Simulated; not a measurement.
CH₆BrGa: several calculations on one system

Part 1: Relaxation

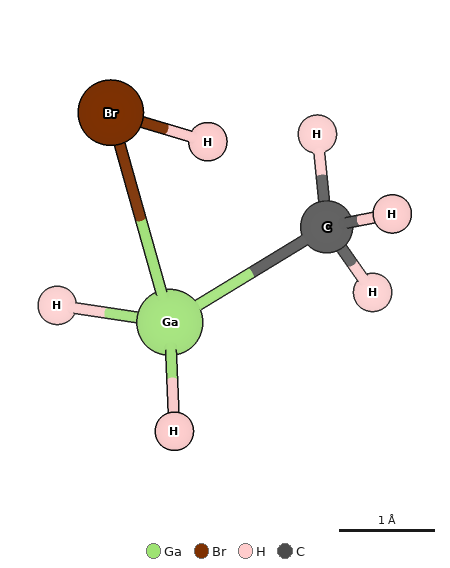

Starting structure of CH6BrGa (started from a transition state, displaced along its imaginary mode). A ball-and-stick model, seen from a free direction.

Computed with RKS PBE0-D4/def2-TZVP.

Input
```yaml
crystal:
  periodic: [false, false, false]
  atoms:
    - {symbol: Ga, position_ang: [-0.730420, -0.630826, -0.535139]}
    - {symbol: Br, position_ang: [1.164449, 0.984287, -1.979713]}
    - {symbol: H, position_ang: [-0.243975, -2.054211, -1.025440]}
    - {symbol: H, position_ang: [-2.058714, 0.062895, -1.040636]}
    - {symbol: H, position_ang: [0.909936, 0.772274, -0.696453]}
    - {symbol: C, position_ang: [0.147075, 0.134222, 1.043265]}
    - {symbol: H, position_ang: [0.051628, 1.223054, 1.199575]}
    - {symbol: H, position_ang: [1.204392, -0.129387, 1.207922]}
    - {symbol: H, position_ang: [-0.444370, -0.362308, 1.826718]}
basis:
  gaussian: {orbitals: def2-TZVP}
hamiltonian: {xc: pbe0, dispersion: d4}
relax: {f_tol: 0.005, max_steps: 200}
```

Command:
```bash
dft run in.yaml --threads 4 --pin off --events-out ev --progress --plain --max-ram 9574MiB
```

What does the optimiser find from here?

The largest move after the best rigid fit is that of H5, 1.06 Å. Largest moves by element: H 1.06 Å, Br 0.29 Å, C 0.22 Å, Ga 0.11 Å. Among the contacts that change: Br2–H5 1.325 → 1.423 Å, Ga1–Br2 2.879 → 2.928 Å, Ga1–C6 1.961 → 1.978 Å, C6–H7 1.104 → 1.092 Å. Bond angles that change, for instance: Ga1–Br2–H5 45.4° → 91.7°, Ga1–C6–H9 99.0° → 109.1°, Br2–Ga1–C6 83.7° → 92.8°. After 9 geometry steps the energy has fallen by 43.0 kJ/mol. The largest force component goes from 4 to 0.0029 eV/Å. Cost: 25 s on 4 threads of Arm Neoverse V2, with other jobs on the host.

Final geometry:

```xyz
9

Ga   -0.7941   -0.6836   -0.4620
Br    1.0104    0.8492   -2.1843
H    -0.3249   -2.0735   -1.0342
H    -2.0909   -0.0119   -1.0506
H     1.6687    1.4186   -1.0580
C     0.0227    0.0291    1.1923
H    -0.0811    1.1139    1.2639
H     1.0781   -0.2395    1.2745
H    -0.4888   -0.4022    2.0585
```

After the run, drawn alike:

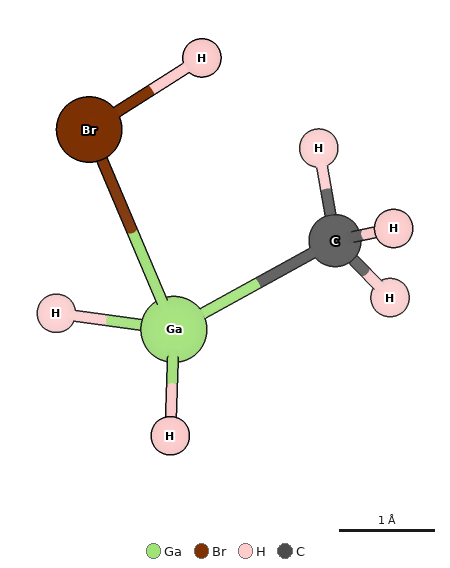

Part 2: Relaxation

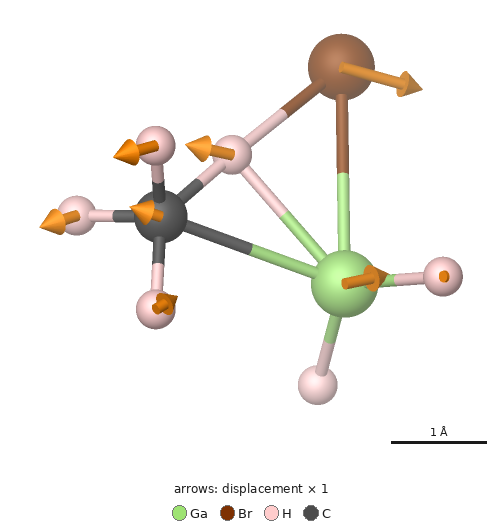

This is a relaxation of CH6BrGa (started from a transition state, displaced along its imaginary mode). The starting structure is drawn; orange arrows show the displacements, at their true length. The two geometries are superimposed by the best rigid fit.

A ball-and-stick model, seen at a tilt.

All numbers below come from RKS PBE0-D4/def2-TZVP.

Input file:
```yaml
crystal:
  periodic: [false, false, false]
  atoms:
    - {symbol: Ga, position_ang: [-0.671876, -0.581055, -0.830734]}
    - {symbol: Br, position_ang: [1.051800, 0.881887, -2.012940]}
    - {symbol: H, position_ang: [-0.205772, -2.053028, -0.978233]}
    - {symbol: H, position_ang: [-2.051799, 0.108349, -0.995119]}
    - {symbol: H, position_ang: [0.618482, 0.526690, -0.233049]}
    - {symbol: C, position_ang: [0.299767, 0.264336, 0.955158]}
    - {symbol: H, position_ang: [0.098497, 1.286174, 1.269799]}
    - {symbol: H, position_ang: [1.280457, -0.078132, 1.282909]}
    - {symbol: H, position_ang: [-0.419557, -0.355220, 1.542308]}
basis:
  gaussian: {orbitals: def2-TZVP}
hamiltonian: {xc: pbe0, dispersion: d4}
relax: {f_tol: 0.005, max_steps: 200}
```

Command:
```bash
dft run in.yaml --threads 4 --pin off --events-out ev --progress --plain --max-ram 9574MiB
```

What did the optimiser do to the structure, and how much energy did it gain?

Br2 moves most after the best rigid fit: 0.97 Å. Largest moves by element: Br 0.97 Å, Ga 0.60 Å, H 0.58 Å, C 0.38 Å. Some distances before and after: Br2–H5 1.866 → 3.143 Å, Ga1–C6 2.202 → 3.106 Å, Ga1–H5 1.803 → 2.631 Å, Ga1–Br2 2.551 → 2.304 Å. Bonds break, among them: Br2–H5 (1.87 → 3.14 Å), Ga1–C6 (2.20 → 3.11 Å), Ga1–H5 (1.80 → 2.63 Å). Among the angles between lasting bonds that change: H5–C6–H9 140.9° → 112.2°, H5–C6–H7 97.1° → 108.6°, H5–C6–H8 97.0° → 108.4°. After 11 accepted moves (12 points after the start) the energy has fallen by 1.372 eV. The largest force component goes from 1.6 to 0.0036 eV/Å. The line search rejected the trial step at point 7 of the run, counted from 0. The run took 32 s on 4 threads of Arm Neoverse V2 (shared host).

Part 3: Reaction

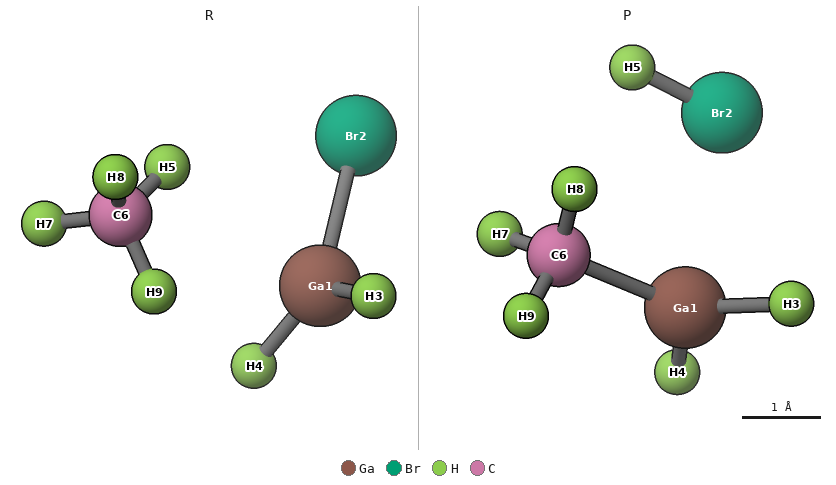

Reactant (R) and product (P) of one elementary step of CH6BrGa. Style: ball-and-stick. Shown at a tilt.

Stationary points at PBE0-D4/def2-TZVP, single-point energies with CCSD(T)/CBS, B3LYP-D4, BHLYP-D4 (def2-TZVPP where no basis is named). The energies are electronic, without zero-point or thermal terms, and both ends are the relaxed geometries reached downhill from the saddle, with any fragments still in contact. CCSD(T)/CBS stands for a frozen-core estimate: MP2 correlation extrapolated from def2-TZVPP and def2-QZVPP, CCSD(T) minus MP2 from the smaller set.

R:
```xyz
9

Ga   -0.7084   -0.6103   -1.4226
Br    0.6711    0.5552   -2.8530
H    -0.2244   -2.0434   -1.0564
H    -2.0416    0.1049   -1.0574
H     0.8257    0.6777    0.2837
C     0.4579    0.3970    1.2744
H     0.0933    1.2925    1.7753
H     1.2814   -0.0428    1.8351
H    -0.3549   -0.3308    1.2211
```

P:
```xyz
9

Ga   -0.7923   -0.6821   -0.4674
Br    1.0189    0.8566   -2.1775
H    -0.3208   -2.0700   -1.0424
H    -2.0868   -0.0084   -1.0588
H     1.6727    1.4222   -1.0467
C     0.0180    0.0250    1.1925
H    -0.0860    1.1097    1.2673
H     1.0732   -0.2438    1.2779
H    -0.4968   -0.4092    2.0552
```

Question: Predict the saddle point between them and the barrier.

Answer: Counted by bonded pieces, R holds CH₄ + GaH₂Br and P holds CH₅Ga + HBr. From R over the saddle to P, bonds form: Ga1–C6 (3.11 → 2.08 → 1.98 Å), Br2–H5 (3.14 → 1.60 → 1.42 Å). Bonds break: Ga1–Br2 (2.30 → 2.71 → 2.93 Å), H5–C6 (1.09 → 1.62 → 3.12 Å). The saddle has one imaginary mode, 653i cm⁻¹. The end R keeps a soft imaginary mode of 62i cm⁻¹, so it isn't quite a minimum. The end P keeps a soft imaginary mode of 38i cm⁻¹, so it isn't quite a minimum. With CCSD(T)/CBS the barrier is 1.91 eV from R and 0.43 eV from P, and P lies 1.48 eV above R. By Pauling bond orders of the changing bonds the saddle lies closer to P, the higher end, as Hammond's postulate suggests.

```tsv
level	barrier from R (eV)	barrier from P (eV)	P less R (eV)
CCSD(T)/CBS	1.91	0.43	1.48
B3LYP-D4	1.96	0.40	1.56
BHLYP-D4	2.17	0.53	1.63
```

Against CCSD(T)/CBS, B3LYP-D4 comes closest on the barrier from R (+0.05 eV) and BHLYP-D4 misses most (+0.26 eV).

Saddle geometry:

```xyz
9

Ga   -0.7011   -0.6059   -0.6829
Br    1.1081    0.9331   -1.9963
H    -0.2249   -2.0536   -1.0018
H    -2.0553    0.0856   -1.0179
H     0.7642    0.6495   -0.4648
C     0.2234    0.1993    0.9992
H     0.0751    1.2546    1.2347
H     1.2424   -0.1038    1.2454
H    -0.4320   -0.3588    1.6845
```

The saddle point in the same view, with dashed sticks for the bonds that form or break:

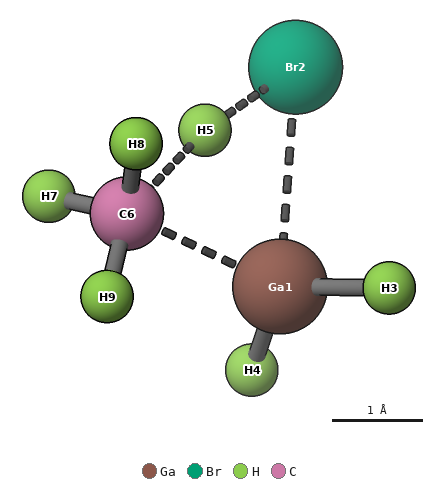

Limits of the set-up: the start holds two separate molecules, 2.6 Å apart at their closest, whose relative position is a soft coordinate.
